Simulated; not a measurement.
**Phonon calculation, with input and output: ZrPt (part 1 of 2)**

ZrPt (Pm-3m, 2 atoms in the cell), computed with DFT PBEsol, scalar-relativistic, plane waves, PAW.

The run did not end well. It belongs to a series of runs on one base structure; here: electron-phonon coupling, resistivity and closed forms of Tc.

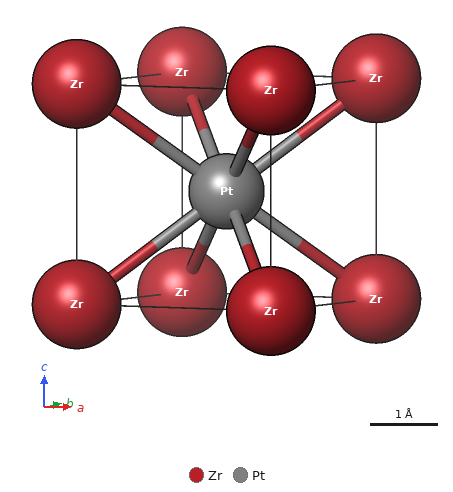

Figure 1. The structure (ball-and-stick view of the cell of the calculation, seen at an oblique angle).

## The input
```yaml
crystal:
  lattice:
    - [3.3143365345, 0.0, 0.0]
    - [0.0, 3.3143365345, 0.0]
    - [0.0, 0.0, 3.3143365345]
  atoms:
    - { symbol: Zr, position: [0.0, 0.0, 0.0] }
    - { symbol: Pt, position: [0.5, 0.5, 0.5] }
basis:
  ecutwfc: 420
  ecutrho_ratio: 4
kpoints:
  mp_grid: { grid: [10, 10, 10] }
hamiltonian:
  xc: pbesol
scf:
  occupations: { method: methfessel_paxton, width: 0.2 }
output: {}
phonons:
  supercell: [2, 2, 2]
  qpath:
    path:
      - [[0.0, 0.0, 0.0], [0.0, 0.5, 0.0], [0.5, 0.5, 0.0], [0.0, 0.0, 0.0], [0.5, 0.5, 0.5], [0.0, 0.5, 0.0]]
      - [[0.5, 0.5, 0.5], [0.5, 0.5, 0.0]]
    npoints: 6
  electrical_resistivity: { mesh: [20, 20, 20], temperatures: [50, 100, 200, 300, 500] }
  superconductivity: { mesh: [20, 20, 20], eliashberg_equations: false }
```

Run as:
```bash
dft run input.yaml --threads 8 --pin off --max-ram 15360MiB --backend cpu --events-out ev --progress --plain --runs-dir out
```

## The program's output
```
Engine: dft, x86_64-unknown-linux-gnu
Pseudopotentials: kind: paw
Pseudopotential: Zr, paw, valence charge 12, recommended cutoff 420 eV (normal), Zr.paw
Pseudopotential: Pt, paw, valence charge 18, recommended cutoff 420 eV (normal), Pt.paw
Functional definition: PBEsol
  exchange = pbesol_x
  correlation = pbesol_c
Crystal: 16 atoms, lattice volume = 291.259 Å³
Basis set: ecut = 420 eV, 5695 PW (Γ), exchange–correlation on 90×90×90 points (8 copies of the dense FFT grid, shifted against one another)
Bands: 152, of which v1, the nominal top of the filled ones, is band 120 counted from 1 (119 counted from 0)
Symmetry: 384 space group operations
k-points: 10 of 125
Non-local potential: Zr, projectors of the file, l = 0: 3, l = 1: 2, l = 2: 2, l = 3: 2
Non-local potential: Pt, projectors of the file, l = 0: 3, l = 1: 2, l = 2: 2, l = 3: 1
PAW form: soft (Blöchl's): semilocal exchange-correlation on the pseudo side does not see the compensation charge
PAW frozen core: Zr, regenerated for the run's functional, and the local potential with it (the file was generated under x = pbe(κ = 0.804, μ = 0.2195149727645171), c = pbe(β = 0.06672455060314922))
PAW frozen core: Pt, regenerated for the run's functional, and the local potential with it (the file was generated under x = pbe(κ = 0.804, μ = 0.2195149727645171), c = pbe(β = 0.06672455060314922))
PAW one-centre angular grid: Zr, 590 points (default); XC on 64 Gauss nodes
PAW one-centre angular grid: Pt, 590 points (default); XC on 64 Gauss nodes
Initial density: handed on by an earlier stage of this run
Initial wavefunctions: those handed on with the density
Functional: x = pbesol(κ = 0.804, μ = 0.12345679012345678), c = pbesol(β = 0.046)
SCF iter   1: F=—  HF=-132114.315983 eV  |F-HF|=—  |Δ(HF+E_count)|=         —  Δρ=9.09e-8  dr2=7.91e-12  ethr=1.00e-12  ⟨swp⟩=3.0  Hψ=3867  notcnv=0
preconditioner: auto → Kerker (q_TF=auto, 2.642 Å⁻¹)  [metal: Δε(μ)=0.031 eV  Ē_g=5.688 eV  σ=0.200 eV  W_gap=0.13  n_scr=80 (ndim 8)  ℏωp=23.0 eV  f_vac=0.000  D(μ)=13.84/eV (n_scr^D=122)]
SCF iter   2: F=-132114.315983 eV  HF=-132114.315983 eV  |F-HF|=2.91e-11  |Δ(HF+E_count)|=  5.82e-11  S|Δr|=    0.00e0  Δρ=5.12e-8  dr2=2.99e-12  ethr=1.00e-12  ⟨swp⟩=2.0  Hψ=2769  notcnv=0
SCF 1 converged in 2 iterations: F = -132114.315983 eV  dr2 = 2.99e-12
  greatest PAW one-centre occupation: 1.000 electrons in one spin orbital (limit 2), on the Pt atom at site 15 (counted from 0), in its partial waves of l = 0
Crystal: 2 atoms, lattice volume = 36.407 Å³
Basis set: ecut = 420 eV, 739 PW (Γ), exchange–correlation on 48×48×48 points (8 copies of the dense FFT grid, shifted against one another)
Bands: 19, of which v1, the nominal top of the filled ones, is band 15 counted from 1 (14 counted from 0)
Symmetry: 48 space group operations
k-points: 56 of 1000
Initial density: read from a saved state, or passed on in memory by an earlier SCF of this step, an earlier step, the calling program or the single point that the run made first
Initial wavefunctions: pseudopotential atomic-orbital guess
iter 1 solved again at ethr=4.38e-9 eV; its pass at ethr=3.10e-3 eV (dr2=1.31e-6 eV) is discarded
SCF iter   1: F=—  HF=-16514.289503 eV  |F-HF|=—  |Δ(HF+E_count)|=         —  Δρ=3.29e-7  dr2=2.02e-11  ethr=4.38e-9  ⟨swp⟩=3.7  Hψ=7703  notcnv=0
eigensolver tolerance schedule: the retry pair's looser diagonalisation over-reported the residual by 65092.89 of it (diagonalisation noise at 0.10 of the residual, at the tolerance the schedule requests for it); recorded, not acted on — ethr = c·dr2/N_el stays at c = 1.0e-1
preconditioner: auto → none  [metal: Δε(μ)=0.031 eV  Ē_g=5.695 eV  σ=0.200 eV  W_gap=0.13  n_scr=6 (ndim 8)  ℏωp=23.0 eV  f_vac=0.000  D(μ)=1.73/eV (n_scr^D=18)]
SCF iter   2: F=-16514.289498 eV  HF=-16514.289498 eV  |F-HF|=3.64e-12  |Δ(HF+E_count)|=   5.51e-6  S|Δr|=    0.00e0  Δρ=1.55e-7  dr2=4.88e-12  ethr=1.00e-12  ⟨swp⟩=4.3  Hψ=3609  notcnv=0
SCF 2 converged in 2 iterations: F = -16514.289498 eV  dr2 = 4.88e-12
  greatest PAW one-centre occupation: 1.000 electrons in one spin orbital (limit 2), on the Pt atom at site 1 (counted from 0), in its partial waves of l = 0
phonons: the bands overlap, so this run is a metal and interpolates without the dipole-dipole term. If the crystal is really an insulator or semiconductor, its LO-TO splitting is missing
Symmetry: 8 space group operations
k-points: 18 of 125 (time reversal used)
iter 1 solved again at ethr=1.99e-8 eV; its pass at ethr=3.10e-3 eV (dr2=4.78e-5 eV) is discarded
SCF iter   1: F=—  HF=-132114.316249 eV  |F-HF|=—  |Δ(HF+E_count)|=         —  Δρ=7.86e-5  dr2=5.57e-5  ethr=1.99e-8  ⟨swp⟩=2.5  Hψ=9274  notcnv=0  defer=18
SCF iter   2: F=—  HF=-132114.316244 eV  |F-HF|=—  |Δ(HF+E_count)|=   5.33e-6  S|Δr|=    0.00e0  Δρ=4.55e-5  dr2=2.24e-5  ethr=1.99e-8  ⟨swp⟩=1.3  Hψ=2506  notcnv=0  defer=18
SCF iter   3: F=—  HF=-132114.316255 eV  |F-HF|=—  |Δ(HF+E_count)|=   1.10e-5  S|Δr|=    0.00e0  Δρ=8.71e-6  dr2=1.13e-6  ethr=9.32e-9  ⟨swp⟩=2.0  Hψ=3564  notcnv=0  defer=18
SCF iter   4: F=—  HF=-132114.315957 eV  |F-HF|=—  |Δ(HF+E_count)|=   2.97e-4  S|Δr|=    0.00e0  Δρ=3.23e-6  dr2=5.88e-8  ethr=4.71e-10  ⟨swp⟩=2.0  Hψ=3571  notcnv=0  defer=18
SCF iter   5: F=—  HF=-132114.315957 eV  |F-HF|=—  |Δ(HF+E_count)|=   1.38e-8  S|Δr|=    0.00e0  Δρ=5.35e-7  dr2=5.92e-9  ethr=2.45e-11  ⟨swp⟩=2.0  Hψ=3672  notcnv=0  defer=18
SCF iter   6: F=—  HF=-132114.315957 eV  |F-HF|=—  |Δ(HF+E_count)|=  9.02e-10  S|Δr|=    0.00e0  Δρ=1.61e-7  dr2=2.45e-10  ethr=2.47e-12  ⟨swp⟩=2.0  Hψ=3462  notcnv=0  defer=18
SCF iter   7: F=—  HF=-132114.315957 eV  |F-HF|=—  |Δ(HF+E_count)|=  8.73e-11  S|Δr|=    0.00e0  Δρ=4.27e-8  dr2=6.75e-12  ethr=1.00e-12  ⟨swp⟩=1.0  Hψ=2500  notcnv=0  defer=18
SCF iter   8: F=-132114.315957 eV  HF=-132114.315957 eV  |F-HF|=2.91e-11  |Δ(HF+E_count)|=  2.91e-11  S|Δr|=    0.00e0  Δρ=9.42e-9  dr2=6.24e-13  ethr=1.00e-12  ⟨swp⟩=4.0  Hψ=9259  notcnv=0
SCF 3 converged in 8 iterations: F = -132114.315957 eV  dr2 = 6.24e-13
  greatest PAW one-centre occupation: 1.000 electrons in one spin orbital (limit 2), on the Pt atom at site 7 (counted from 0), in its partial waves of l = 0
Symmetry: 4 space group operations
k-points: 27 of 125 (time reversal used)
iter 1 solved again at ethr=4.57e-8 eV; its pass at ethr=3.10e-3 eV (dr2=1.10e-4 eV) is discarded
SCF iter   1: F=—  HF=-132114.316272 eV  |F-HF|=—  |Δ(HF+E_count)|=         —  Δρ=1.24e-4  dr2=4.04e-5  ethr=4.57e-8  ⟨swp⟩=2.4  Hψ=14627  notcnv=0  defer=27
SCF iter   2: F=—  HF=-132114.316256 eV  |F-HF|=—  |Δ(HF+E_count)|=   1.58e-5  S|Δr|=    0.00e0  Δρ=6.97e-5  dr2=1.21e-5  ethr=1.68e-8  ⟨swp⟩=1.0  Hψ=3747  notcnv=0  defer=27
SCF iter   3: F=—  HF=-132114.315980 eV  |F-HF|=—  |Δ(HF+E_count)|=   2.77e-4  S|Δr|=    0.00e0  Δρ=6.36e-6  dr2=1.20e-7  ethr=5.05e-9  ⟨swp⟩=2.0  Hψ=5207  notcnv=0  defer=27
SCF iter   4: F=—  HF=-132114.315980 eV  |F-HF|=—  |Δ(HF+E_count)|=   3.07e-8  S|Δr|=    0.00e0  Δρ=1.11e-6  dr2=6.54e-9  ethr=5.01e-11  ⟨swp⟩=2.0  Hψ=6793  notcnv=0  defer=27
SCF iter   5: F=—  HF=-132114.315980 eV  |F-HF|=—  |Δ(HF+E_count)|=   1.22e-9  S|Δr|=    0.00e0  Δρ=2.85e-7  dr2=1.86e-10  ethr=2.72e-12  ⟨swp⟩=2.0  Hψ=5298  notcnv=0  defer=27
SCF iter   6: F=—  HF=-132114.315980 eV  |F-HF|=—  |Δ(HF+E_count)|=  5.82e-11  S|Δr|=    0.00e0  Δρ=6.10e-8  dr2=8.94e-12  ethr=1.00e-12  ⟨swp⟩=1.0  Hψ=3746  notcnv=0  defer=27
SCF iter   7: F=-132114.315980 eV  HF=-132114.315980 eV  |F-HF|=0.00e0  |Δ(HF+E_count)|=    0.00e0  S|Δr|=    0.00e0  Δρ=1.95e-8  dr2=1.29e-12  ethr=1.00e-12  ⟨swp⟩=4.0  Hψ=13878  notcnv=0
SCF 4 converged in 7 iterations: F = -132114.315980 eV  dr2 = 1.29e-12
SCF converged after 2 iterations
Stability not checked: this state was not tested for a lower state beside it, because cold or Methfessel-Paxton smearing, or corrected tetrahedra, fill the levels in a way that the test cannot read (fill_not_monotonic; see scf.lower_state_search)
Free energy (F): -132114.315983 eV
Harris-Foulkes:  -132114.315983 eV  (|F-HF|=2.91e-11)
Internal energy: -132114.326428 eV  (E = F + TS)
E sigma→0 (E₀):  -132114.318594 eV
Entropy (-TS):   0.010444 eV (0.653 meV/atom)
Fermi energy:    19.005088 eV
--- Per-component energies (eV) ---
  E_band       = -2073.088025
  E_kinetic    = 7786.345169
  E_local      = -18742.880268  (includes V_loc(G=0)·N_el)
  E_nonlocal   = 2262.428883
  E_hartree    = 6785.789117
  E_xc         = -3379.890705
  E_vxc        = -3959.393407  (∫ρ·V_xc dr)
  E_paw        = -97732.871797  (= ΣΔE_a)
  E_vpaw       = -2991.168181  (= ΣTr[D̂ρ^β])
  E_aug_tail   = 0.001638  (compensation charges beyond the density's cutoff)
  E_ewald      = -29096.870077
  E_core_change = 3.621613  (= ΣΔE_core)
  E_smearing   = 0.010444  (= −TS)
  E_closure    = -0.000000  (closes the sum)
  Σ components = -132114.315983   (vs F -132114.315983, Δ=0.00e0)
--- Forces (eV/Å), atoms counted from 1 ---
  atom   1  Zr     0.00000000     0.00000000     0.00000000
  atom   2  Pt    -0.00000000    -0.00000000    -0.00000000
  atom   3  Zr     0.00000000    -0.00000000    -0.00000000
  atom   4  Pt    -0.00000000    -0.00000000    -0.00000000
  atom   5  Zr     0.00000000     0.00000000    -0.00000000
  atom   6  Pt    -0.00000000     0.00000000    -0.00000000
  atom   7  Zr     0.00000000    -0.00000000     0.00000000
  atom   8  Pt    -0.00000000     0.00000000     0.00000000
  atom   9  Zr     0.00000000    -0.00000000     0.00000000
  atom  10  Pt    -0.00000000    -0.00000000     0.00000000
  atom  11  Zr     0.00000000    -0.00000000    -0.00000000
  atom  12  Pt    -0.00000000     0.00000000     0.00000000
  atom  13  Zr     0.00000000    -0.00000000    -0.00000000
  atom  14  Pt    -0.00000000     0.00000000    -0.00000000
  atom  15  Zr     0.00000000    -0.00000000     0.00000000
  atom  16  Pt    -0.00000000     0.00000000     0.00000000
  max |Σ_I F_I| component: 1.58e-27 eV/Å
--- Band table (eV; the first three rows and the last of 10) ---
```

Timing: the PBEsol phonon run behind this lasted 17 s of wall time on 8 threads of Intel Xeon Platinum 8375C (Ice Lake), with a peak memory of 2.4 GiB. The host was shared with other jobs. The program was a development build.
